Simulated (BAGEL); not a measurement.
# HF/6-31G(d) (density fitting with qzvpp-jkfit, spherical functions) run of C2H3BFP (SMILES C#CB(F)P)

Aim: the energy change on altering one bond length of C2H3BFP at HF/6-31G* (density fitting with qzvpp-jkfit, spherical functions), from 2 runs. 

The calculation is run with BAGEL 1.2.2.

1 further run of the same task is left out (set aside as unsound or not needed).

### Step 1. The structure to begin with

C2H3BFP has 8 atoms, charge 0, and is taken as a singlet. As SMILES, `C#CB(F)P`. Geometry: relaxed at GFN2-xTB. This is one conformer, not always the lowest.

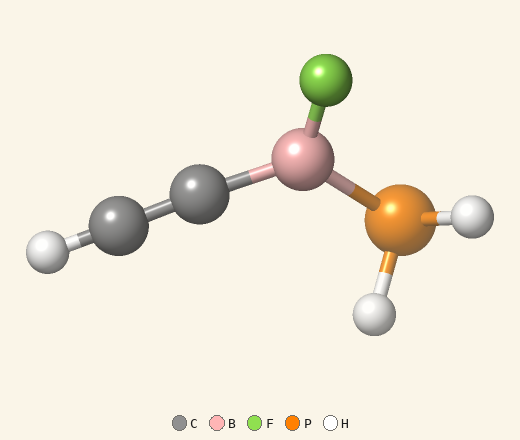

The structure, seen from a chosen angle (carbon grey, boron pink, fluorine green, phosphorus orange, hydrogen white).

### Step 2. A single-point energy at HF/6-31G(d) (density fitting with qzvpp-jkfit, spherical functions)

The input, calc.json:

```json
{ "bagel": [

{
  "title": "molecule",
  "basis": "6-31gs.json",
  "df_basis": "qzvpp-jkfit",
  "angstrom": true,
  "geometry": [
    { "atom": "C", "xyz": [    0.458610,   -0.012650,    2.212220 ] },
    { "atom": "C", "xyz": [    0.160220,    0.312990,    1.091070 ] },
    { "atom": "B", "xyz": [   -0.204710,    0.651160,   -0.336690 ] },
    { "atom": "F", "xyz": [   -0.172500,    1.910760,   -0.741070 ] },
    { "atom": "P", "xyz": [   -0.853080,   -0.666640,   -1.555670 ] },
    { "atom": "H", "xyz": [    0.715580,   -0.279800,    3.197190 ] },
    { "atom": "H", "xyz": [   -0.130040,   -0.239190,   -2.655260 ] },
    { "atom": "H", "xyz": [    0.025920,   -1.676630,   -1.211790 ] }
  ]
},
{ "title": "hf" },
{ "title": "print", "file": "orbitals.molden", "orbitals": true }

]}
```

The basis set 6-31G* is read from a file made from the Basis Set Exchange's data (not shown).

Started as:

```
$ BAGEL_NUM_THREADS=1 BAGEL calc.json > calc.out
```

What it wrote:

```text
* using 1 threads per process

  ===============================================================
  ===============================================================

  *** Geometry ***

  { "atom" : "C", "xyz" : [      0.866647,     -0.023905,      4.180490 ] },
  { "atom" : "C", "xyz" : [      0.302772,      0.591465,      2.061823 ] },
  { "atom" : "B", "xyz" : [     -0.386846,      1.230514,     -0.636252 ] },
  { "atom" : "F", "xyz" : [     -0.325978,      3.610813,     -1.400419 ] },
  { "atom" : "P", "xyz" : [     -1.612088,     -1.259767,     -2.939790 ] },
  { "atom" : "H", "xyz" : [      1.352250,     -0.528745,      6.041813 ] },
  { "atom" : "H", "xyz" : [     -0.245740,     -0.452004,     -5.017714 ] },
  { "atom" : "H", "xyz" : [      0.048982,     -3.168372,     -2.289951 ] },

  Number of auxiliary basis functions:      484

  Since a DF basis is specified, we compute 2- and 3-index integrals:
    o Being stored without compression. Storage requirement is 0.025 GB

  Number of basis functions:       80
  Number of electrons      :       44

    * METHOD: MOLECULE                             0.23

  *** RHF ***

  === Nuclear Repulsion ===
   171.9925015184

      * DIIS with orbital gradients will be used.

  === RHF iteration (6-31gs.json) ===
      0       -542.16232481          0.01715445           0.07
      1       -542.28302063          0.00928224           0.07
      2       -542.31787743          0.00187622           0.07
      3       -542.32018275          0.00042436           0.07
      4       -542.32031571          0.00012840           0.07
      5       -542.32034259          0.00006006           0.07
      6       -542.32034734          0.00004053           0.07
      7       -542.32034940          0.00001887           0.07
      8       -542.32035016          0.00000699           0.07
      9       -542.32035026          0.00000247           0.07
     10       -542.32035027          0.00000102           0.07
     11       -542.32035027          0.00000042           0.07
     12       -542.32035027          0.00000015           0.07
     13       -542.32035027          0.00000008           0.07
     14       -542.32035027          0.00000005           0.07
     15       -542.32035027          0.00000002           0.07
     16       -542.32035027          0.00000001           0.07
    * SCF iteration converged.

    * Permanent dipole moment:
           (   -0.447240,     0.395874,    -0.507083) a.u.

    * METHOD: HF                                   1.30

    * METHOD: PRINT                                0.01

  ===============================================================
```

Run time: 1.7 s. Hardware: 1 thread of Arm Neoverse V2, shared host; peak memory 0.11 GiB.

### Step 3. The distorted shape, same level

The input, input.json:

```json
{ "bagel" : [

{
  "title" : "molecule",
  "basis" : "6-31gs.json",
  "df_basis" : "qzvpp-jkfit",
  "angstrom" : true,
  "geometry" : [
    { "atom" : "C", "xyz" : [    0.548123,   -0.110338,    2.548550 ] },
    { "atom" : "C", "xyz" : [    0.160220,    0.312990,    1.091070 ] },
    { "atom" : "B", "xyz" : [   -0.204710,    0.651160,   -0.336690 ] },
    { "atom" : "F", "xyz" : [   -0.172500,    1.910760,   -0.741070 ] },
    { "atom" : "P", "xyz" : [   -0.853080,   -0.666640,   -1.555670 ] },
    { "atom" : "H", "xyz" : [    0.805093,   -0.377488,    3.533520 ] },
    { "atom" : "H", "xyz" : [   -0.130040,   -0.239190,   -2.655260 ] },
    { "atom" : "H", "xyz" : [    0.025920,   -1.676630,   -1.211790 ] }
  ]
},
{
  "title" : "hf"
},
{
  "title" : "print",
  "file" : "orbitals.molden",
  "orbitals" : true
}

]}
```

The basis set 6-31G* is read from a file made from the Basis Set Exchange's data (not shown).

Started as:

```
$ BAGEL_NUM_THREADS=1 BAGEL input.json > input.out
```

What it wrote:

```text
* using 1 threads per process

  ===============================================================
  ===============================================================

  *** Geometry ***

  { "atom" : "C", "xyz" : [      1.035802,     -0.208509,      4.816062 ] },
  { "atom" : "C", "xyz" : [      0.302772,      0.591465,      2.061823 ] },
  { "atom" : "B", "xyz" : [     -0.386846,      1.230514,     -0.636252 ] },
  { "atom" : "F", "xyz" : [     -0.325978,      3.610813,     -1.400419 ] },
  { "atom" : "P", "xyz" : [     -1.612088,     -1.259767,     -2.939790 ] },
  { "atom" : "H", "xyz" : [      1.521405,     -0.713349,      6.677385 ] },
  { "atom" : "H", "xyz" : [     -0.245740,     -0.452004,     -5.017714 ] },
  { "atom" : "H", "xyz" : [      0.048982,     -3.168372,     -2.289951 ] },

  Number of auxiliary basis functions:      484

  Since a DF basis is specified, we compute 2- and 3-index integrals:
    o Being stored without compression. Storage requirement is 0.025 GB

  Number of basis functions:       80
  Number of electrons      :       44

    * METHOD: MOLECULE                             0.23

  *** RHF ***

  === Nuclear Repulsion ===
   165.5256755341

      * DIIS with orbital gradients will be used.

  === RHF iteration (6-31gs.json) ===
      0       -541.98185950          0.01707530           0.07
      1       -542.07462503          0.01317463           0.07
      2       -542.14175002          0.00484358           0.07
      3       -542.15082618          0.00228863           0.07
      4       -542.15372821          0.00046110           0.07
      5       -542.15425685          0.00039109           0.07
      6       -542.15479855          0.00033073           0.07
      7       -542.15572804          0.00018707           0.07
      8       -542.15599716          0.00005555           0.07
      9       -542.15600155          0.00002963           0.07
     10       -542.15600316          0.00001781           0.07
     11       -542.15600339          0.00000690           0.07
     12       -542.15600345          0.00000358           0.07
     13       -542.15600348          0.00000224           0.07
     14       -542.15600349          0.00000183           0.07
     15       -542.15600351          0.00000149           0.07
     16       -542.15600353          0.00000102           0.07
     17       -542.15600353          0.00000078           0.07
     18       -542.15600354          0.00000048           0.07
     19       -542.15600354          0.00000027           0.07
     20       -542.15600354          0.00000019           0.07
     21       -542.15600354          0.00000013           0.07
     22       -542.15600354          0.00000008           0.07
     23       -542.15600354          0.00000004           0.07
     24       -542.15600354          0.00000002           0.07
     25       -542.15600354          0.00000002           0.07
     26       -542.15600354          0.00000001           0.07
     27       -542.15600354          0.00000001           0.07
    * SCF iteration converged.

    * Permanent dipole moment:
           (   -0.499716,     0.453386,    -0.700284) a.u.

    * METHOD: HF                                   2.04

    * METHOD: PRINT                                0.01

  ===============================================================
```

It took 2.5 s on 1 thread of Arm Neoverse V2, shared host; peak memory 0.11 GiB.

### Step 4. Outcome

At HF/6-31G* (density fitting with qzvpp-jkfit, spherical functions):

| quantity | value |
| --- | --- |
| first shape: total energy | -542.32035 Eh |
| first shape: dipole moment | 1.99 D |
| first shape: HOMO energy | -10.08 eV |
| first shape: LUMO energy | 2.20 eV |
| first shape: HOMO–LUMO gap | 12.28 eV |
| distorted shape: total energy | -542.15600 Eh |
| distorted shape: dipole moment | 2.47 D |
| distorted shape: HOMO energy | -9.51 eV |
| distorted shape: LUMO energy | 1.19 eV |
| distorted shape: HOMO–LUMO gap | 10.70 eV |
| energy change with the C1–C2 bond stretched from 1.205 to 1.567 Å | 4.472 eV |

In words: With the C1–C2 bond stretched from 1.205 to 1.567 Å the energy rises by 4.47 eV (431 kJ/mol). The first shape isn't relaxed at this level, so the change isn't measured from a minimum.
